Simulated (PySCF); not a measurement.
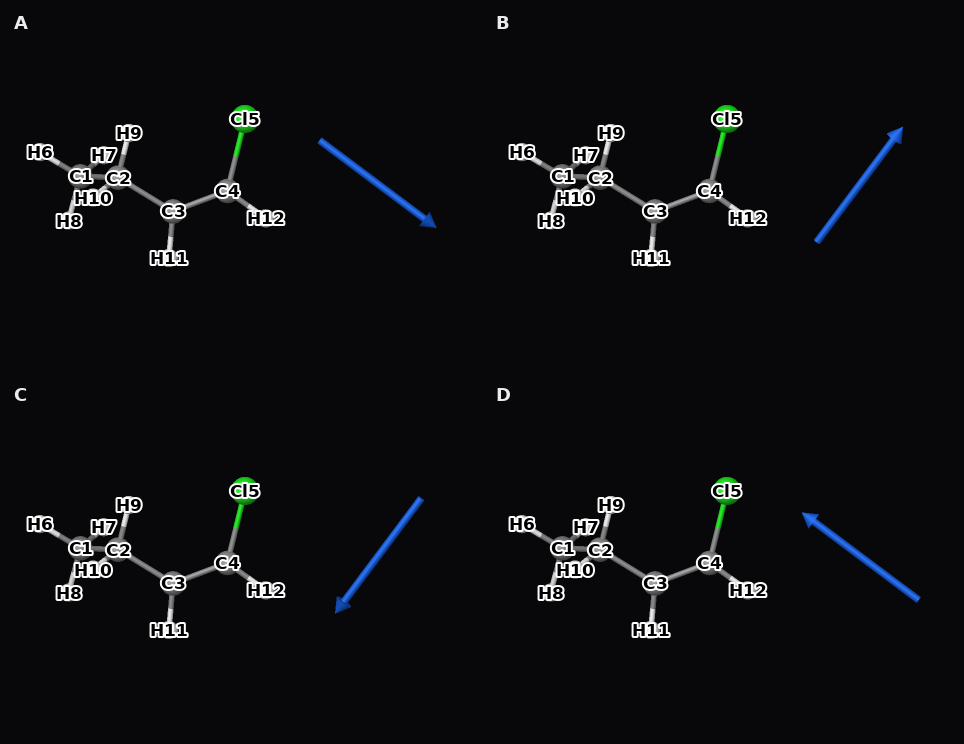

The same molecule four times, each with an arrow. The computed structure is the end point of a PBE0-D3(BJ)/def2-SVP optimisation. No frequency run is at hand to confirm it as a minimum. Method: BHandHLYP/aug-pcX-1 (pcseg-1 on H) (def2-SVPD on Cl), gas phase (PySCF 2.14.0).

> Which arrow points along the dipole moment, from the negative to the positive end?

C. The dipole moment is 1.74 D; it points from the side of Cl5 to the side of H8 (the outermost atoms at the two ends).

The PySCF run behind this (12 atoms in its input) took 16 s of wall time on one thread (processor not recorded).
